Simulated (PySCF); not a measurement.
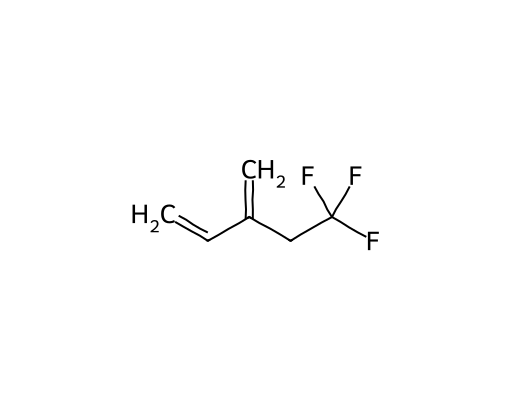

The geometry was computed by an optimisation with GFN2-xTB. No frequency run is at hand to confirm it as a minimum. Method: ωB97X-D/def2-SVPD, gas phase (PySCF 2.14.0). Excitations: vertical, linear response.

Give the lowest vertical singlet excitation at this level.

Answer. 5.87 eV.

Estimate the HOMO energy (Kohn–Sham orbital).

Answer. −8.89 eV.

Give the mean static polarisability at this level.

Answer. 76.9 bohr³.

Give the LUMO energy (Kohn–Sham orbital) at this level.

Answer. 0.55 eV.

Cost: the TDDFT wB97X-D/def2-SVPD run behind this (16 atoms in its input) took 60 s on one thread (processor not recorded).
